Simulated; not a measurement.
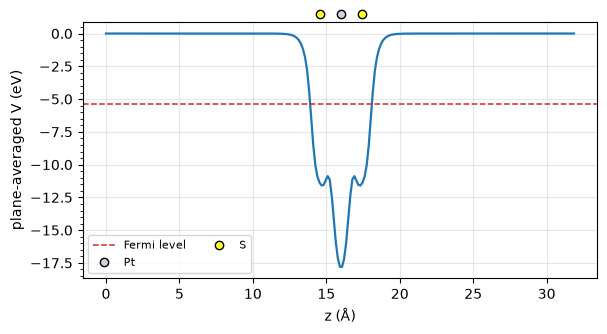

The picture shows: PtS₂ (slab). Plane average of the electrostatic potential energy of an electron across the slab. Circles mark the heights of the atoms.

A point of a scan over the structure, not its minimum; not relaxed (largest force 1.3 eV/Å); PAW files of the earlier set (soft_1).

Level of theory: DFT PBE+D3(BJ), scalar-relativistic, plane waves, PAW.

```
Pt S
1.0
     3.60000    0.00000    0.00000
    -1.80000    3.11769    0.00000
     0.00000    0.00000   32.00000
Pt S
1 2
Direct
  0.00000 0.00000 0.50000
  0.33333 0.66667 0.54525
  0.33333 0.66667 0.45475
```

**What is the work function?**

The potential is flat in the vacuum, 5.37 eV above the Fermi level; this is the work function, the same on both faces.

**How thick is the slab, and how wide the vacuum?**

The outermost nuclei are 2.9 Å apart, in 3 atomic planes; the vacuum between periodic images is 29.1 Å wide.

Timing: the PBE+D3(BJ) single point behind this (3 atoms in its input) took 15 s of wall time on one thread of Intel Xeon 6975P-C (Granite Rapids), with a peak memory of 0.57 GiB. The host was shared with other jobs. The program was a development build.
